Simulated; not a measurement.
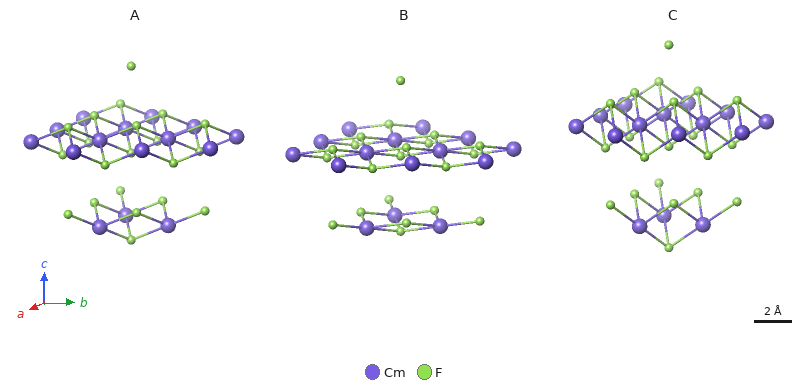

3 geometries from one relaxation of crystalline CmF$_{2}$ (built on the CdI2 type) (coarse preliminary run), in shuffled order. A ball-and-stick model of the atoms within 5.8 Å of the atom that moves most (axes of the cell of the calculation), seen slightly off an axis.

The calculation used DFT PBEsol, scalar-relativistic, plane waves, PAW. (plane-wave cutoff 420 eV; k-point mesh 6 × 6 × 4; occupations gaussian; smearing width 0.05 eV; collinear spin; cell relaxed at fixed volume; force threshold 0.04 eV/Å; at most 40 steps)

**Order the frames from highest to lowest energy.**

C, A, B. They are steps 0, 4, 12, at +0.779 eV per cell of the calculation, +0.431 eV per cell of the calculation relative to the last. The largest moves relative to the cell, 0.62 Å, are those of F atoms. Cm stays in place. The drawn cell changes at constant volume: a = b 3.537 → 4.103 Å (+16.0 %), c 5.705 → 4.239 Å (−25.7 %). Near-neighbour distances that change, for instance: Cm–F 2.497 → 2.412 Å. Bond angles that change, for instance: F–Cm–F 89.8° → 63.4°, Cm–F–Cm 90.2° → 116.6°, F–Cm–F 90.2° → 116.6°. The space group stays P-3m1 (No. 164). Over 10 accepted moves (12 points after the start) the energy falls by 0.779 eV per cell of the calculation. The largest force component goes from 0.91 to 0.0017 eV/Å. Pressure: −5.35 GPa at the start and −2.46 GPa at the end. At 2 points the geometry stayed and the basis and grid were re-selected for the new cell (energy shift of 0.147 eV per cell of the calculation at most each time). The run may lie on a higher electronic state than the lowest, so the end point isn't shown to be the ground-state structure.

The PBEsol fixed-volume relaxation behind this (3 atoms in its input) needed 22 s of wall time on 4 threads of Arm Neoverse V1, with a peak memory of 0.39 GiB. The command was `dft run input.yaml --threads 4 --pin off --max-ram 4096MiB --backend cpu --events-out ev --progress --plain --runs-dir out`. The host was shared with other jobs. The program was a development build.
